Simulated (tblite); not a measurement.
# Run report: C₄H₁₃FN₂Si₂, geometry relaxation (part 1 of 2)

C₄H₁₃FN₂Si₂, computed with GFN2-xTB geometry optimisation, gas phase (tblite 0.8.0).

It belongs to a series of runs on one base structure; here: H on Si replaced by NHCH3.

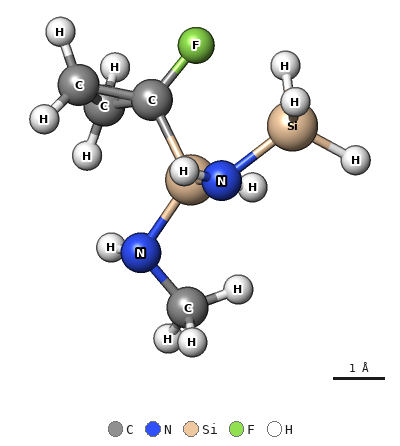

Figure 1. The input geometry (ball-and-stick view, seen at a tilt).

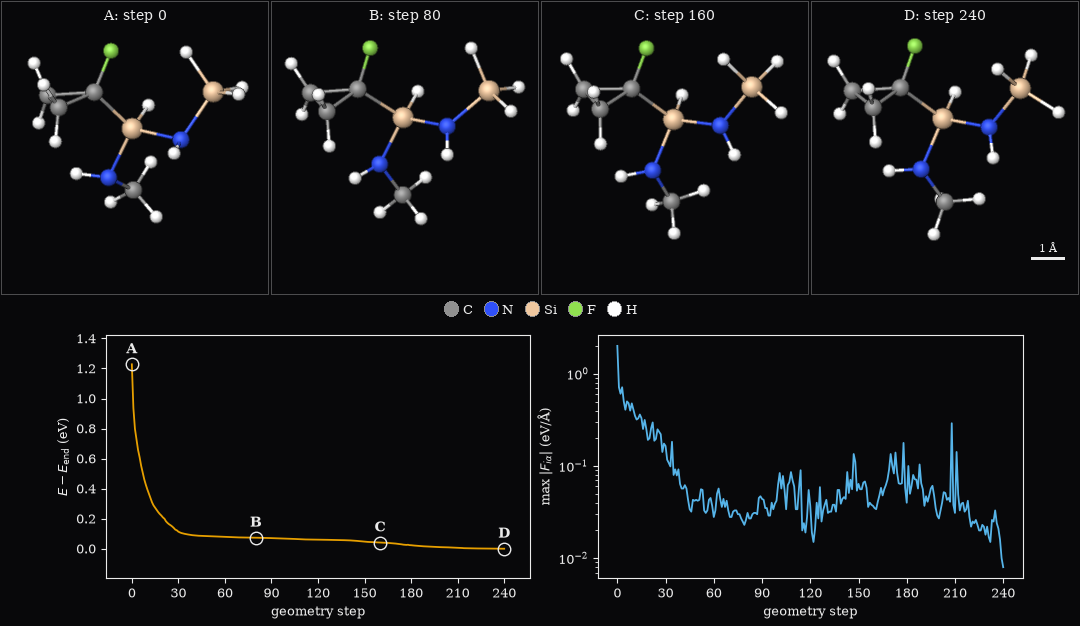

Figure 2. Frames of the relaxation (ball-and-stick view, seen at a tilt) above the curves, on which the letters mark them (steps are counted from 0).

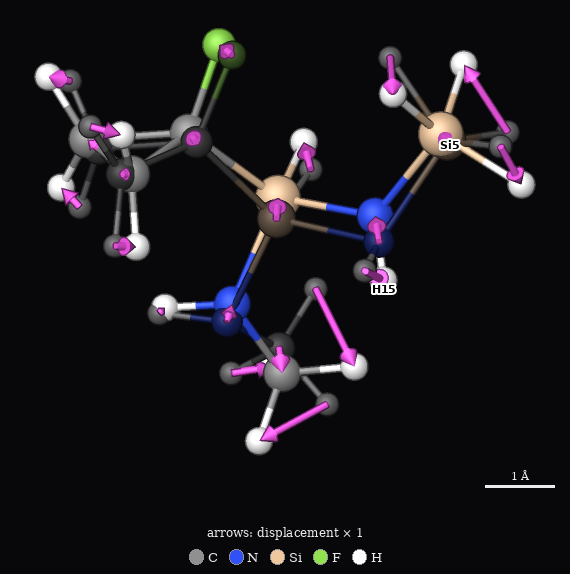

Figure 3. Start (faint) and end (solid) with the displacements as pink arrows, at true length (ball-and-stick view, seen at a tilt). The two geometries are laid on each other by the best rigid fit. H11 moves most after the best rigid fit: 1.62 Å. By element the largest moves are H 1.62 Å, N 0.61 Å, Si 0.55 Å, C 0.48 Å, F 0.36 Å. Among the contacts that change: Si3–N4 1.817 → 1.727 Å, Si3–C6 1.828 → 1.894 Å, N2–Si3 1.785 → 1.720 Å, N4–Si5 1.780 → 1.736 Å. Among the angles that change: Si3–N4–Si5 109.6° → 127.3°, C1–N2–Si3 106.8° → 121.8°, Si3–C6–C9 113.6° → 126.1°. After 240 geometry steps the energy has fallen by 1.228 eV. The largest force component goes from 2 to 0.008 eV/Å. (Atoms are counted from 1 in the order of the input.)

The input and output of the run follow.

**Input file**
```
{"job": {"kind": "relax", "xc": "GFN2-xTB", "basis": "xTB"}, "charge": 0, "multiplicity": 1}
C     -2.613700    -1.121700    -0.307500
N     -1.208900    -1.349300    -0.581400
Si    -0.331600     0.101800    -0.024700
N     -0.451900     1.451700    -1.235100
Si    -0.103600     3.003000    -0.435200
C      1.377400    -0.209000     0.544900
F      1.947700     0.871400     1.217600
C      2.307200    -1.169800    -0.115000
C      1.580800    -1.600500     1.140800
H     -3.185300    -0.846900    -1.209100
H     -2.775200    -0.366400     0.500100
H     -3.073300    -2.070800     0.085200
H     -0.934700    -2.215400    -0.063000
H     -1.091200     0.601600     1.144600
H      0.111600     1.277000    -2.072100
H      0.938800     2.864600     0.604600
H     -1.303200     3.577300     0.188300
H      0.428600     3.915400    -1.453500
H      3.405200    -1.090000     0.048300
H      2.057400    -1.671600    -1.057700
H      0.822100    -2.369800     0.963100
H      2.085300    -1.563300     2.115900
```

The first line tells a small driver script what to run in tblite; the rest is the geometry in Å.

Launched with:
```bash
OMP_NUM_THREADS=1 python <driver script> task.json out
```

**The program's output**
```
step      E/eV     max force
  0    -795.16865    2.863
  1    -795.46068    1.028
  2    -795.59862    0.794
  3    -795.67106    0.870
  4    -795.73865    0.621
  5    -795.78685    0.502
  6    -795.84415    0.650
  7    -795.89101    0.520
  8    -795.93452    0.410
  9    -795.97012    0.486
 10    -796.00168    0.421
 11    -796.02958    0.379
 12    -796.05853    0.326
 13    -796.08706    0.340
 14    -796.10827    0.367
 15    -796.12327    0.337
 16    -796.13889    0.313
 17    -796.15268    0.326
 18    -796.16509    0.312
 19    -796.17525    0.223
 20    -796.18773    0.277
 21    -796.19650    0.332
 22    -796.21374    0.333
 23    -796.22481    0.216
 24    -796.23351    0.211
 25    -796.24015    0.380
 26    -796.24815    0.274
 27    -796.25781    0.236
 28    -796.26918    0.190
 29    -796.27384    0.180
 30    -796.28292    0.170
 31    -796.28795    0.139
 32    -796.29203    0.136
 33    -796.29491    0.121
 34    -796.29710    0.239
 35    -796.29939    0.090
 36    -796.30118    0.103
 37    -796.30292    0.109
 38    -796.30459    0.098
 39    -796.30619    0.075
 40    -796.30726    0.061
 41    -796.30816    0.058
 42    -796.30904    0.067
 43    -796.30989    0.060
 44    -796.31052    0.050
 45    -796.31094    0.042
 46    -796.31129    0.040
 47    -796.31168    0.047
 48    -796.31213    0.047
 49    -796.31258    0.057
 50    -796.31298    0.054
 51    -796.31338    0.044
 52    -796.31383    0.063
 53    -796.31432    0.063
 54    -796.31473    0.039
 55    -796.31505    0.037
 56    -796.31536    0.043
 57    -796.31578    0.068
 58    -796.31631    0.072
 59    -796.31679    0.046
 60    -796.31713    0.037
 61    -796.31740    0.039
 62    -796.31777    0.062
 63    -796.31830    0.072
 64    -796.31890    0.056
 65    -796.31942    0.048
 66    -796.31984    0.055
 67    -796.32026    0.051
 68    -796.32068    0.052
 69    -796.32104    0.040
 70    -796.32128    0.034
 71    -796.32147    0.034
 72    -796.32168    0.033
 73    -796.32195    0.037
 74    -796.32222    0.034
 75    -796.32242    0.031
 76    -796.32256    0.031
 77    -796.32269    0.030
 78    -796.32282    0.026
 79    -796.32293    0.023
 80    -796.32305    0.027
 81    -796.32320    0.032
 82    -796.32338    0.030
 83    -796.32358    0.031
 84    -796.32378    0.030
 85    -796.32398    0.034
 86    -796.32424    0.039
 87    -796.32457    0.042
 88    -796.32495    0.050
 89    -796.32533    0.050
 90    -796.32566    0.051
 91    -796.32599    0.050
 92    -796.32634    0.042
 93    -796.32670    0.043
 94    -796.32700    0.036
 95    -796.32716    0.035
 96    -796.32737    0.046
 97    -796.32755    0.041
 98    -796.32802    0.044
 99    -796.32829    0.044
100    -796.32888    0.065
101    -796.32947    0.086
102    -796.33012    0.060
103    -796.33057    0.082
104    -796.33091    0.057
105    -796.33130    0.043
106    -796.33187    0.073
107    -796.33243    0.080
108    -796.33305    0.098
109    -796.33364    0.078
110    -796.33394    0.067
111    -796.33428    0.044
112    -796.33467    0.039
113    -796.33489    0.073
114    -796.33484    0.103
115    -796.33516    0.028
116    -796.33531    0.032
117    -796.33572    0.027
118    -796.33583    0.029
119    -796.33600    0.061
120    -796.33614    0.041
121    -796.33629    0.021
122    -796.33638    0.020
123    -796.33653    0.023
124    -796.33671    0.041
125    -796.33688    0.032
126    -796.33704    0.071
127    -796.33721    0.035
128    -796.33742    0.042
129    -796.33759    0.046
130    -796.33786    0.050
131    -796.33817    0.036
132    -796.33846    0.032
133    -796.33869    0.035
134    -796.33888    0.047
135    -796.33902    0.039
136    -796.33927    0.035
137    -796.33956    0.065
138    -796.33982    0.064
139    -796.34011    0.045
140    -796.34051    0.048
141    -796.34111    0.046
142    -796.34172    0.051
143    -796.34237    0.090
144    -796.34316    0.061
145    -796.34415    0.088
146    -796.34520    0.060
147    -796.34573    0.135
148    -796.34671    0.143
149    -796.34797    0.062
150    -796.34885    0.077
151    -796.35002    0.064
152    -796.35087    0.068
153    -796.35136    0.071
154    -796.35191    0.075
155    -796.35240    0.064
156    -796.35324    0.048
157    -796.35370    0.064
158    -796.35417    0.058
159    -796.35462    0.042
160    -796.35500    0.047
161    -796.35560    0.041
162    -796.35611    0.041
163    -796.35660    0.052
164    -796.35714    0.068
165    -796.35770    0.070
166    -796.35848    0.068
167    -796.35889    0.073
168    -796.35974    0.072
169    -796.36074    0.100
170    -796.36198    0.135
171    -796.36317    0.107
172    -796.36442    0.089
173    -796.36593    0.180
174    -796.36732    0.116
175    -796.36920    0.071
176    -796.37017    0.069
177    -796.37096    0.072
178    -796.36996    0.199
179    -796.37241    0.063
180    -796.37298    0.052
181    -796.37438    0.114
182    -796.37519    0.064
183    -796.37611    0.074
184    -796.37743    0.091
185    -796.37824    0.079
186    -796.37899    0.074
187    -796.37972    0.075
188    -796.38020    0.104
189    -796.38076    0.086
190    -796.38125    0.070
191    -796.38177    0.038
192    -796.38255    0.062
193    -796.38330    0.053
194    -796.38405    0.064
195    -796.38467    0.060
196    -796.38512    0.067
197    -796.38543    0.056
198    -796.38572    0.043
199    -796.38591    0.037
200    -796.38607    0.033
201    -796.38627    0.038
202    -796.38654    0.044
203    -796.38691    0.057
204    -796.38731    0.061
205    -796.38777    0.058
206    -796.38823    0.059
207    -796.38888    0.047
208    -796.38845    0.329
209    -796.38977    0.049
210    -796.39013    0.033
211    -796.39085    0.162
212    -796.39118    0.056
213    -796.39162    0.040
214    -796.39270    0.041
215    -796.39299    0.044
216    -796.39325    0.043
217    -796.39353    0.038
218    -796.39381    0.046
219    -796.39400    0.029
220    -796.39415    0.024
221    -796.39427    0.026
222    -796.39445    0.026
223    -796.39461    0.029
224    -796.39476    0.025
225    -796.39488    0.024
226    -796.39500    0.023
227    -796.39513    0.029
228    -796.39527    0.029
229    -796.39542    0.025
230    -796.39556    0.023
231    -796.39569    0.019
232    -796.39577    0.018
233    -796.39584    0.027
234    -796.39590    0.027
235    -796.39599    0.034
236    -796.39610    0.025
237    -796.39620    0.021
238    -796.39626    0.018
239    -796.39628    0.011
240    -796.39630    0.009
```

**Trajectory as extended XYZ (Å, eV, eV/Å), 10 of the 241 frames kept, from step=0 to step=240**
```
22
Properties=species:S:1:pos:R:3:forces:R:3 step=0 energy=-795.16865
C    -2.6137   -1.1217   -0.3075   -1.3420  -0.9130   0.7050
N    -1.2089   -1.3493   -0.5814    0.8440   0.3000   1.2430
Si   -0.3316    0.1018   -0.0247   -2.0090   0.9380  -1.8110
N    -0.4519    1.4517   -1.2351    0.7290  -0.7490   1.3290
Si   -0.1036    3.0030   -0.4352    0.3030  -0.1030  -0.2120
C     1.3774   -0.2090    0.5449    0.8870  -0.8350   0.1670
F     1.9477    0.8714    1.2176   -0.0290  -0.9410  -0.1400
C     2.3072   -1.1698   -0.1150    1.3110  -0.6770   0.6310
C     1.5808   -1.6005    1.1408    0.2450   0.5550  -0.0720
H    -3.1853   -0.8469   -1.2091    0.4790   0.0910   0.3290
H    -2.7752   -0.3664    0.5001   -0.1870  -0.4230  -0.7980
H    -3.0733   -2.0708    0.0852    0.2780   0.7200  -0.4590
H    -0.9347   -2.2154   -0.0630   -0.1070   1.0740  -0.8520
H    -1.0912    0.6016    1.1446    0.3000   0.0500  -0.0180
H     0.1116    1.2770   -2.0721   -0.4480   0.1480   0.3940
H     0.9388    2.8646    0.6046   -0.2980   0.2190  -0.2350
H    -1.3032    3.5773    0.1883   -0.0090  -0.2480  -0.1600
H     0.4286    3.9154   -1.4535   -0.1290  -0.1130  -0.0870
H     3.4052   -1.0900    0.0483   -0.8940   0.3990  -0.3900
H     2.0574   -1.6716   -1.0577   -0.0470   0.4700   0.5040
H     0.8221   -2.3698    0.9631    0.2360   0.5530   0.6220
H     2.0853   -1.5633    2.1159   -0.1120  -0.5150  -0.6890
22
Properties=species:S:1:pos:R:3:forces:R:3 step=27 energy=-796.25781
C    -2.7398   -1.1973   -0.3699    0.1390   0.0270   0.0030
N    -1.2980   -1.1614   -0.2303   -0.0040  -0.0400   0.0060
Si   -0.3633    0.2023    0.2337   -0.0520  -0.0630   0.2210
N    -0.2232    1.5005   -0.9022   -0.0740  -0.0420   0.0010
Si   -0.0584    3.1889   -0.5292    0.0130   0.0100   0.0120
C     1.3826   -0.4025    0.7005   -0.1110  -0.0180   0.0580
F     2.0370    0.6342    1.3502    0.0600  -0.0130  -0.0410
C     2.2926   -1.2923   -0.0881   -0.0370  -0.1270   0.0740
C     1.7485   -1.7554    1.2364    0.0030  -0.0140  -0.0970
H    -3.0742   -0.9359   -1.3834    0.0680  -0.0220   0.0950
H    -3.1904   -0.4960    0.3311    0.1200   0.0300  -0.0740
H    -3.1082   -2.1967   -0.1283    0.0120   0.0180  -0.0430
H    -0.8531   -1.9539   -0.6691   -0.0480   0.1010  -0.0010
H    -0.9565    0.8072    1.4268   -0.0360  -0.0970   0.0130
H    -0.2090    1.2280   -1.8696    0.0320   0.1000  -0.1220
H     0.9748    3.3790    0.4781    0.0820  -0.0180   0.0580
H    -1.3370    3.6841   -0.0095   -0.0550   0.0120  -0.0190
H     0.2988    3.8788   -1.7675   -0.0290  -0.0590  -0.1000
H     3.3422   -1.0457   -0.1463   -0.0180   0.0940   0.0550
H     1.9103   -1.7347   -0.9984   -0.0300   0.0010   0.0860
H     0.9962   -2.5337    1.2431    0.0370   0.1430   0.0320
H     2.4176   -1.7780    2.0910   -0.0700  -0.0220  -0.2170
```

Time and hardware: the GFN2-xTB geometry optimisation behind this (22 atoms in its input) needed 4.2 s of wall time on one thread of Arm Neoverse N1, with a peak memory of 0.19 GiB. The host was shared with other jobs, which can slow a run.
